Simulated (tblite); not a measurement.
Run report: C$_{3}$H$_{11}$NOSi$_{2}$, geometry relaxation (part 1 of 2)

C$_{3}$H$_{11}$NOSi$_{2}$, SMILES C=C(C)[SiH2]N[SiH2]O, computed with GFN2-xTB geometry optimisation, gas phase (tblite 0.8.0).

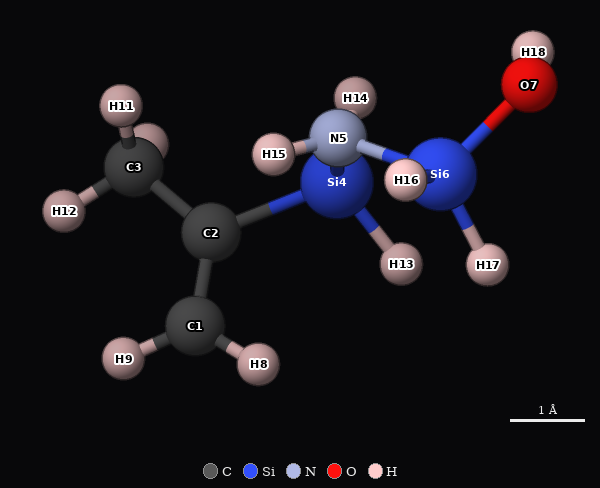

Fig. 1: The input geometry (ball-and-stick view, seen at a tilt; atoms are numbered from 1 in the order of the input).

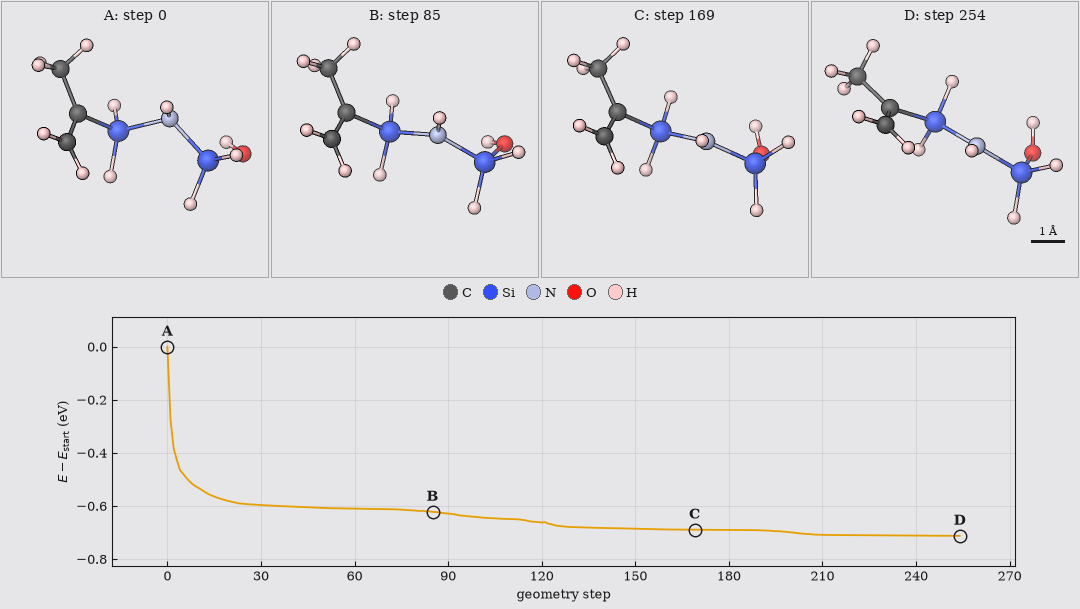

Fig. 2: Frames of the relaxation (ball-and-stick view, seen at a tilt) above the curves, on which the letters mark them (steps are counted from 0).

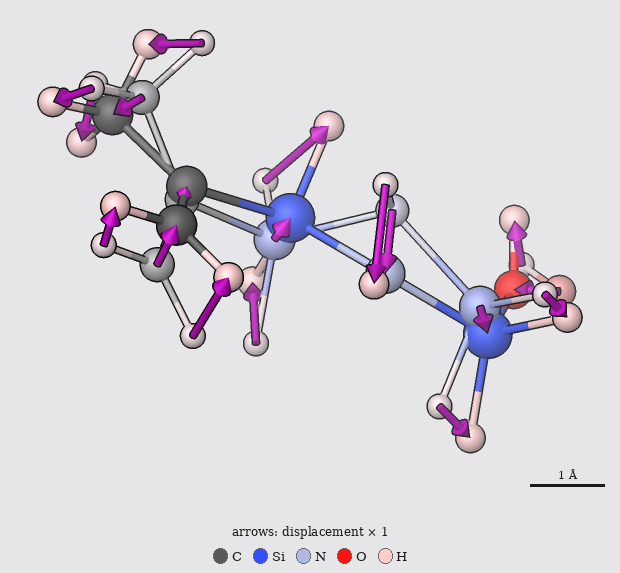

Fig. 3: Start (faint) and end (solid) with the displacements as pink arrows, at true length (ball-and-stick view, seen at a tilt). The two geometries are laid on each other by the best rigid fit. H14 moves most after the best rigid fit: 1.42 Å. Largest moves by element: H 1.42 Å, N 0.94 Å, C 0.71 Å, O 0.69 Å, Si 0.42 Å. Among the contacts that change: Si6–O7 1.728 → 1.619 Å, Si4–N5 1.787 → 1.726 Å, O7–H18 1.000 → 0.953 Å, C3–H12 1.128 → 1.089 Å. Among the angles that change: Si4–N5–Si6 114.8° → 127.9°, Si6–O7–H18 108.9° → 120.6°, H8–C1–H9 124.4° → 115.5°. After 254 geometry steps the energy has fallen by 0.712 eV. Largest force component: 2.7 eV/Å at the start, 0.007 eV/Å at the end. (Atoms are counted from 1 in the order of the input.)

The input that produced these results follows, with the program's output.

## Input
```
{"job": {"kind": "relax", "xc": "GFN2-xTB", "basis": "xTB"}, "charge": 0, "multiplicity": 1}
C     -1.722600    -0.624600    -1.366000
C     -1.585100    -0.071600    -0.153800
C     -2.587200    -0.226600     0.930700
Si    -0.029400     0.906000     0.187900
N      1.157700    -0.296800     0.768400
Si     2.744000    -0.197600     0.003800
O      3.872100     0.683000     0.972700
H     -0.909100    -0.434600    -2.051100
H     -2.610800    -1.201200    -1.612600
H     -3.081600     0.736600     1.208300
H     -2.146000    -0.762900     1.785400
H     -3.405500    -0.890300     0.526700
H      0.301600     1.518400    -1.079000
H     -0.231700     1.874500     1.274500
H      0.780200    -1.262100     0.714900
H      3.281300    -1.582500     0.010500
H      2.764300     0.388100    -1.331400
H      3.399000     1.450600     1.404100
```

The first line tells a small driver script what to run in tblite; the rest is the geometry in Å.

Launched with:
```bash
OMP_NUM_THREADS=1 python <driver script> task.json out
```

## What the program printed
```
step      E/eV     max force
  0    -612.72134    2.792
  1    -612.99452    1.588
  2    -613.10411    1.065
  3    -613.14632    0.760
  4    -613.18500    0.380
  5    -613.19921    0.322
  6    -613.21408    0.360
  7    -613.22689    0.281
  8    -613.23841    0.231
  9    -613.24636    0.224
 10    -613.25329    0.226
 11    -613.26043    0.228
 12    -613.26823    0.244
 13    -613.27525    0.243
 14    -613.28073    0.192
 15    -613.28534    0.155
 16    -613.28971    0.152
 17    -613.29389    0.169
 18    -613.29747    0.165
 19    -613.30062    0.134
 20    -613.30359    0.163
 21    -613.30635    0.200
 22    -613.30899    0.158
 23    -613.31151    0.133
 24    -613.31263    0.100
 25    -613.31376    0.084
 26    -613.31457    0.081
 27    -613.31540    0.081
 28    -613.31622    0.085
 29    -613.31702    0.070
 30    -613.31771    0.067
 31    -613.31834    0.064
 32    -613.31903    0.094
 33    -613.31976    0.095
 34    -613.32042    0.063
 35    -613.32094    0.050
 36    -613.32140    0.071
 37    -613.32192    0.080
 38    -613.32252    0.068
 39    -613.32309    0.045
 40    -613.32351    0.048
 41    -613.32387    0.051
 42    -613.32435    0.061
 43    -613.32504    0.085
 44    -613.32585    0.080
 45    -613.32648    0.058
 46    -613.32690    0.053
 47    -613.32730    0.052
 48    -613.32781    0.070
 49    -613.32837    0.073
 50    -613.32886    0.053
 51    -613.32916    0.035
 52    -613.32940    0.038
 53    -613.32959    0.033
 54    -613.32976    0.029
 55    -613.32989    0.029
 56    -613.33002    0.025
 57    -613.33015    0.029
 58    -613.33028    0.026
 59    -613.33039    0.025
 60    -613.33054    0.033
 61    -613.33077    0.036
 62    -613.33106    0.046
 63    -613.33137    0.042
 64    -613.33164    0.038
 65    -613.33185    0.035
 66    -613.33200    0.028
 67    -613.33212    0.029
 68    -613.33224    0.029
 69    -613.33241    0.038
 70    -613.33267    0.052
 71    -613.33301    0.048
 72    -613.33336    0.041
 73    -613.33372    0.043
 74    -613.33420    0.072
 75    -613.33492    0.098
 76    -613.33584    0.094
 77    -613.33665    0.075
 78    -613.33725    0.057
 79    -613.33790    0.064
 80    -613.33888    0.105
 81    -613.34018    0.166
 82    -613.33919    0.314
 83    -613.34171    0.213
 84    -613.34172    0.185
 85    -613.34324    0.075
 86    -613.34392    0.114
 87    -613.34507    0.087
 88    -613.34735    0.225
 89    -613.34865    0.119
 90    -613.34964    0.139
 91    -613.35077    0.093
 92    -613.35231    0.137
 93    -613.35493    0.189
 94    -613.35707    0.096
 95    -613.35779    0.305
 96    -613.35956    0.115
 97    -613.36024    0.104
 98    -613.36169    0.233
 99    -613.36232    0.213
100    -613.36371    0.084
101    -613.36510    0.164
102    -613.36594    0.080
103    -613.36653    0.085
104    -613.36697    0.123
105    -613.36769    0.084
106    -613.36851    0.092
107    -613.36918    0.086
108    -613.36954    0.072
109    -613.36998    0.036
110    -613.37029    0.039
111    -613.37066    0.049
112    -613.37111    0.052
113    -613.37217    0.085
114    -613.37401    0.145
115    -613.37555    0.279
116    -613.37869    0.210
117    -613.38013    0.102
118    -613.38079    0.086
119    -613.38169    0.082
120    -613.38355    0.138
121    -613.38191    0.623
122    -613.38724    0.187
123    -613.38956    0.138
124    -613.39343    0.151
125    -613.39543    0.380
126    -613.39697    0.130
127    -613.39825    0.107
128    -613.39938    0.281
129    -613.40021    0.051
130    -613.40051    0.069
131    -613.40092    0.106
132    -613.40112    0.089
133    -613.40166    0.053
134    -613.40206    0.053
135    -613.40257    0.055
136    -613.40296    0.049
137    -613.40324    0.046
138    -613.40344    0.044
139    -613.40362    0.055
140    -613.40385    0.038
141    -613.40429    0.068
142    -613.40461    0.069
143    -613.40492    0.059
144    -613.40516    0.043
145    -613.40535    0.038
146    -613.40555    0.036
147    -613.40579    0.035
148    -613.40604    0.038
149    -613.40627    0.038
150    -613.40650    0.040
151    -613.40675    0.052
152    -613.40707    0.060
153    -613.40744    0.043
154    -613.40789    0.062
155    -613.40825    0.055
156    -613.40864    0.043
157    -613.40908    0.036
158    -613.40941    0.027
159    -613.40957    0.028
160    -613.40966    0.023
161    -613.40974    0.038
162    -613.40983    0.028
163    -613.40995    0.031
164    -613.41008    0.025
165    -613.41016    0.019
166    -613.41026    0.021
167    -613.41035    0.018
168    -613.41042    0.017
169    -613.41048    0.014
170    -613.41052    0.014
171    -613.41055    0.019
172    -613.41058    0.011
173    -613.41061    0.011
174    -613.41064    0.017
175    -613.41067    0.022
176    -613.41070    0.022
177    -613.41074    0.020
178    -613.41079    0.015
179    -613.41085    0.016
180    -613.41092    0.019
181    -613.41099    0.022
182    -613.41106    0.018
183    -613.41113    0.020
184    -613.41121    0.025
185    -613.41132    0.025
186    -613.41144    0.032
187    -613.41161    0.034
188    -613.41185    0.032
189    -613.41220    0.046
190    -613.41262    0.060
191    -613.41307    0.067
192    -613.41355    0.069
193    -613.41416    0.073
194    -613.41504    0.097
195    -613.41617    0.103
196    -613.41593    0.152
197    -613.41751    0.129
198    -613.41809    0.096
199    -613.41953    0.090
200    -613.42053    0.131
201    -613.42167    0.086
202    -613.42359    0.064
203    -613.42470    0.085
204    -613.42594    0.093
205    -613.42680    0.148
206    -613.42698    0.286
207    -613.42845    0.058
208    -613.42901    0.043
209    -613.42969    0.047
210    -613.42980    0.059
211    -613.43004    0.088
212    -613.43026    0.058
213    -613.43041    0.023
214    -613.43051    0.020
215    -613.43062    0.022
216    -613.43071    0.022
217    -613.43079    0.022
218    -613.43090    0.026
219    -613.43102    0.034
220    -613.43114    0.030
221    -613.43126    0.027
222    -613.43137    0.021
223    -613.43145    0.014
224    -613.43152    0.019
225    -613.43158    0.020
226    -613.43163    0.015
227    -613.43168    0.013
228    -613.43172    0.018
229    -613.43178    0.022
230    -613.43187    0.026
231    -613.43198    0.030
232    -613.43210    0.035
233    -613.43224    0.032
234    -613.43238    0.030
235    -613.43251    0.032
236    -613.43260    0.021
237    -613.43266    0.021
238    -613.43272    0.017
239    -613.43280    0.013
240    -613.43286    0.017
241    -613.43294    0.017
242    -613.43301    0.023
243    -613.43307    0.025
244    -613.43313    0.020
245    -613.43318    0.016
246    -613.43325    0.015
247    -613.43330    0.020
248    -613.43336    0.019
249    -613.43339    0.014
250    -613.43342    0.012
251    -613.43346    0.017
252    -613.43349    0.019
253    -613.43352    0.014
254    -613.43354    0.009
```

## Trajectory as extended XYZ (Å, eV, eV/Å), 12 of the 255 frames kept, from step=0 to step=254
```
18
Properties=species:S:1:pos:R:3:forces:R:3 step=0 energy=-612.72134
C    -1.7226   -0.6246   -1.3660   -0.0450   0.4580   1.0450
C    -1.5851   -0.0716   -0.1538   -0.0650  -0.0760  -0.5560
C    -2.5872   -0.2266    0.9307   -1.4480  -0.7640  -0.4150
Si   -0.0294    0.9060    0.1879    0.3490  -0.6620   1.0090
N     1.1577   -0.2968    0.7684   -0.2980   0.0400  -1.1020
Si    2.7440   -0.1976    0.0038    1.5580  -0.0760   1.4870
O     3.8721    0.6830    0.9727   -2.7230   0.3930  -0.4750
H    -0.9091   -0.4346   -2.0511   -0.4680  -0.3990  -0.3770
H    -2.6108   -1.2012   -1.6126    0.4450   0.0750  -0.2720
H    -3.0816    0.7366    1.2083    0.7380  -0.7690   0.0220
H    -2.1460   -0.7629    1.7854   -0.2130   0.6210  -0.1530
H    -3.4055   -0.8903    0.5267    0.5070   0.5370   0.5290
H     0.3016    1.5184   -1.0790    0.2470   0.3220  -0.2530
H    -0.2317    1.8745    1.2745    0.1490  -0.0130  -0.0870
H     0.7802   -1.2621    0.7149    0.4020   1.0430   0.1720
H     3.2813   -1.5825    0.0105   -0.1320   0.4800   0.0070
H     2.7643    0.3881   -1.3314   -0.0570   0.0750   0.0300
H     3.3990    1.4506    1.4041    1.0560  -1.2860  -0.6120
18
Properties=species:S:1:pos:R:3:forces:R:3 step=23 energy=-613.31151
C    -1.8056   -0.6445   -1.3767   -0.0020   0.0260   0.0450
C    -1.6343   -0.0715   -0.1933    0.0010  -0.0280   0.0140
C    -2.6396   -0.2497    0.9030    0.0020   0.0090   0.0200
Si   -0.0562    0.9031    0.1664    0.0150   0.0060   0.0490
N     1.1792   -0.2791    0.4233   -0.0210  -0.0740   0.0170
Si    2.8579   -0.2412   -0.0170   -0.0380   0.0030   0.0750
O     3.7420    0.6266    1.0322    0.0600   0.0130   0.0590
H    -1.0825   -0.5151   -2.1651   -0.0470  -0.0510  -0.0310
H    -2.6640   -1.2620   -1.6007   -0.0050   0.0240  -0.0530
H    -3.0374    0.7155    1.2151    0.0150   0.0100  -0.0320
H    -2.1732   -0.7033    1.7780    0.0030  -0.0010  -0.0280
H    -3.4651   -0.8807    0.5774   -0.0210   0.0000   0.0310
H     0.3285    1.7516   -0.9641    0.0090  -0.0380  -0.0030
H    -0.2157    1.7566    1.3592   -0.0240  -0.0250   0.0150
H     0.8723   -1.1221    0.8861    0.0430   0.1010  -0.0750
H     3.4175   -1.5759    0.1191   -0.0100  -0.0170  -0.0040
H     2.9308    0.3469   -1.3477    0.0250   0.0260  -0.0640
H     3.4366    1.4511    1.3990   -0.0070   0.0150  -0.0340
```

The GFN2-xTB geometry optimisation behind this (18 atoms in its input) needed 3.3 s of wall time on one thread of Arm Neoverse N1, with a peak memory of 0.18 GiB. The host was shared with other jobs.
